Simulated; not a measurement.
## Run report: AlNH₃Cl₃, molecular dynamics

- system: AlNH₃Cl₃ (Al(NH3)Cl3)
- method: RKS PBE, rpa/def2-SVP

The geometry comes from this level: r2SCAN-D4/def2-SVP.

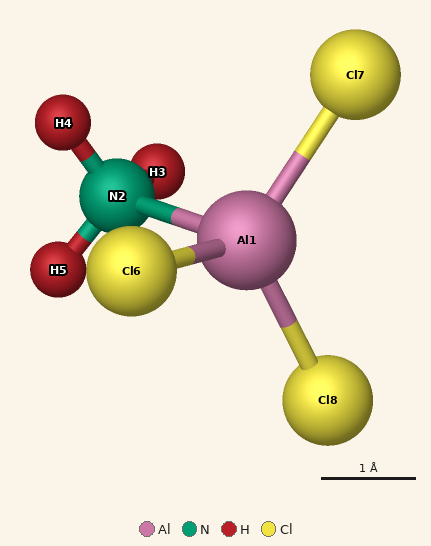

*The starting structure (ball-and-stick view, seen at a tilt; atoms are numbered from 1 in the order of the input). Sticks mark near contacts.*

Bond lengths as drawn: Al–Cl 2.12 Å, Al–N 2.01 Å and H–N 1.02 Å.

The input
```yaml
crystal:
  periodic: [false, false, false]
  atoms:
    - {symbol: Al, position_ang: [-0.002606, 0.003630, -1.002826]}
    - {symbol: N, position_ang: [0.002576, -0.003638, 1.009318]}
    - {symbol: H, position_ang: [-0.945816, 0.066605, 1.388846]}
    - {symbol: H, position_ang: [0.540303, 0.781307, 1.387573]}
    - {symbol: H, position_ang: [0.416089, -0.863026, 1.381888]}
    - {symbol: Cl, position_ang: [2.082483, -0.002041, -1.393421]}
    - {symbol: Cl, position_ang: [-1.040356, 1.815159, -1.379164]}
    - {symbol: Cl, position_ang: [-1.052653, -1.797994, -1.392215]}
basis:
  gaussian: {orbitals: def2-SVP}
hamiltonian: {xc: {name: PBE}}
correlation: {method: rpa}
md: {timestep: 1 fs, n_steps: 15, ensemble: nvt_nose_hoover, temperature: 1000, initial_velocities: maxwell_boltzmann, seed: 655}
scf: {omitted_lower_state_checks: [starts]}
```

Machine: 4 threads of Arm Neoverse V1, 23 GiB of memory available, shared host.

Launch command:
```bash
dft run in.yaml --threads 4 --pin off --events-out ev --progress --plain --max-ram 3916MiB
```

What the program printed
```
Error: forces are implemented only for Hartree–Fock and Kohn–Sham states of molecules, for MP2, coupled cluster and FCI on these and for active spaces without a correction or with SC-NEVPT2: ask for no forces
```

Outcome

```json
{"quantity": "outcome", "value": "refused by the program"}
```

What went wrong

The program refused the input: “forces are implemented only for Hartree–Fock and Kohn–Sham states of molecules, for MP2, coupled cluster and FCI on these and for active spaces without a correction or with SC-NEVPT2: ask for no forces”

Timing: the run behind this (8 atoms in its input) lasted 0.05 s of wall time on 4 threads of Arm Neoverse V1. The machine was shared, so the time is rough. The program was a development build.
